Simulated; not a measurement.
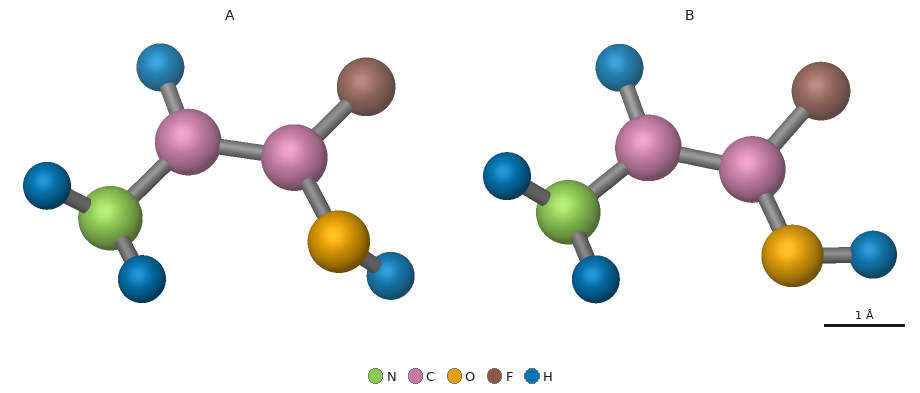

Two geometries of C$_{2}$H$_{4}$FNO (coarse preliminary run), drawn at one scale. One is the start of a relaxation, the other its converged end. Style: ball-and-stick. Shown at a tilt.

Level of theory: RKS PBE-D4/def2-SVP. Settings: force threshold 0.03 eV/Å; at most 200 steps.

**Which of the two is the end point?**

Structure A is the relaxed one. The start comes from a force field. Over 10 accepted moves (11 points after the start) the energy falls by 12.7 kcal/mol. Largest force component: 4.4 eV/Å at the start, 0.012 eV/Å at the end. The line search rejected the trial step at point 7 of the run, counted from 0. An H atom moves most after the best rigid fit: 0.45 Å. By element the largest moves are H 0.45 Å, O 0.32 Å, C 0.17 Å, F 0.08 Å, N 0.08 Å. Among the contacts that change: C–N 1.327 → 1.406 Å, C–O 1.283 → 1.358 Å, H–N 1.084 → 1.026 Å, H–O 1.014 → 0.979 Å. Bond angles that change, for instance: N–C–H 111.9° → 117.2°, C–C–F 117.2° → 121.8°, O–C–F 118.0° → 114.1°. Among other motions, groups turn about C–O by about 50°. The run took of the order of 40 core-seconds on a shared host.
